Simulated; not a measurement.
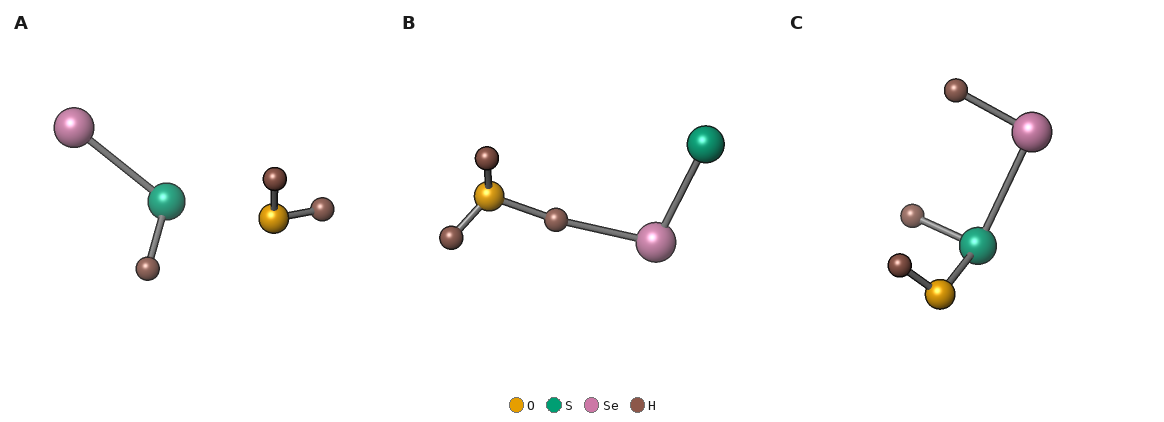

3 stationary structures of one formula. The species has charge +1 and is a spin singlet. Geometries: PBE-D4/def2-SVP. Electronic energies: PBE-D4/def2-SVP, without zero-point energy. No frequency run is at hand to confirm each as a minimum.

Rank them by energy, lowest first.

A is lowest (C1); B lies 3.8 kJ/mol above it (C1), C lies 29.7 kJ/mol above it (C1).

Run times: 3 timed runs behind this (inputs of 6 atoms) took 15 to 41 s of wall time each, on 2 threads of Arm Neoverse V1. The hosts were shared, so the times are rough. The program was a development build.
